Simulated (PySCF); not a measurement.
**C₅H₈O₃: density, localisation and related maps**

Input file:

```
{"job": {"xc": "KT3", "basis": "pcSseg-1", "solvent": "tetrahydrofuran", "kind": "nmr", "pop": true}, "charge": 0, "multiplicity": 1}
O      3.066673    -0.369569     0.654162
C      2.286054     0.272556     0.013606
C      0.796714     0.301440     0.260411
C      0.185238    -1.095136     0.046522
C     -1.334351    -0.955519     0.151885
O     -1.798409     0.050026    -0.728742
C     -1.183125     1.271575    -0.472181
O      0.206359     1.235591    -0.623692
H      2.588228     0.901093    -0.842094
H      0.613822     0.611310     1.306029
H      0.572421    -1.791253     0.788192
H      0.446949    -1.444171    -0.953682
H     -1.616528    -0.700223     1.185875
H     -1.842130    -1.873851    -0.145174
H     -1.561466     1.983212    -1.208196
H     -1.434048     1.611864     0.555666
```

Command:

```sh
OMP_NUM_THREADS=1 python ens_run.py task.json out
```

Geometry: GFN2-xTB.

The calculation used KT3/pcSseg-1, SCF density, in a tetrahydrofuran solvent model, non-relativistic in PySCF.

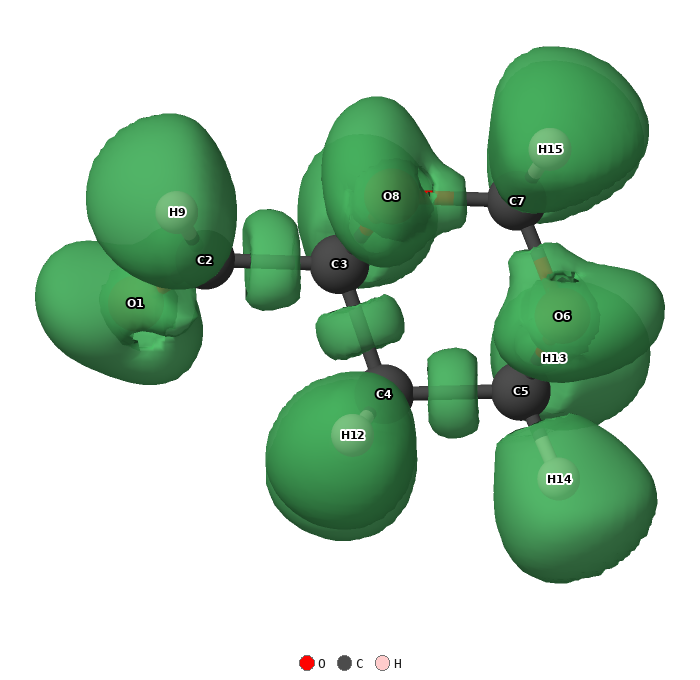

Figure 1. Isosurface of the ELF at 0.75 (green), seen at a tilt. Core shells and regions of very low density are left out.

Where are the electrons localised?

At this value the surface marks out three regions between bonded C–C atoms (shared pairs), eight regions around hydrogen nuclei and three regions on O in which the atom's valence shell and bonds are merged. Along the contacts the grid gives the following. C–O (1.20 Å): the ELF peaks at about 0.85 between the atoms (a short, multiple covalent bond). C–C (1.51 Å): the ELF peaks at about 0.95 between the atoms: localised, covalent bonding.

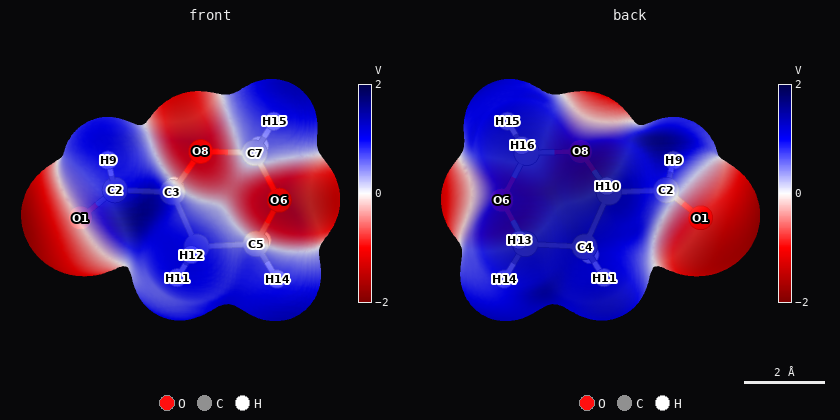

Figure 2. The electrostatic potential painted on the density surface at 0.004 e/bohr³, seen from the front and from behind; the colour scale runs from red (negative) to blue (positive).

Describe the electrostatic potential map.

The most negative region (about −1.8 V) lies over O1, the most positive (about +1.7 V) over the π face of C2. O1 is a likely acceptor of a hydrogen bond.

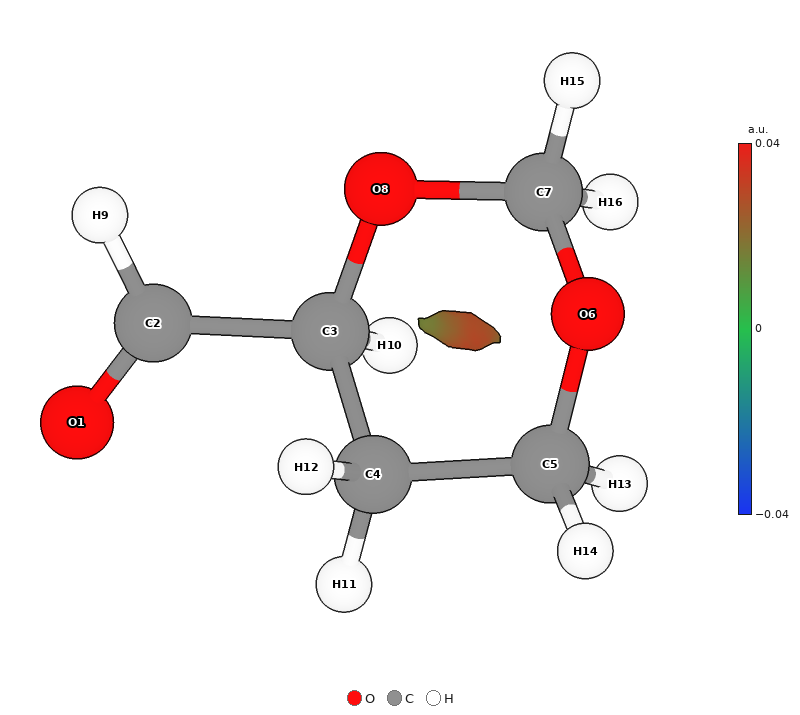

Figure 3. Non-covalent interaction (NCI) plot: the surface where the reduced density gradient is 0.5, for densities under 0.05 a.u., coloured by sign(λ₂)ρ; seen at a tilt.

Which non-covalent interactions does the plot reveal?

Inside the ring or cage of C3, C4, C5, O6, C7 and O8: steric crowding (red).

Time and hardware: the KT3/pcSseg-1 NMR shielding run behind this (16 atoms in its input) took 26 s (wall time) on one thread of Arm Neoverse V1, with a peak memory of 0.7 GiB. The host was shared, so the time is rough.
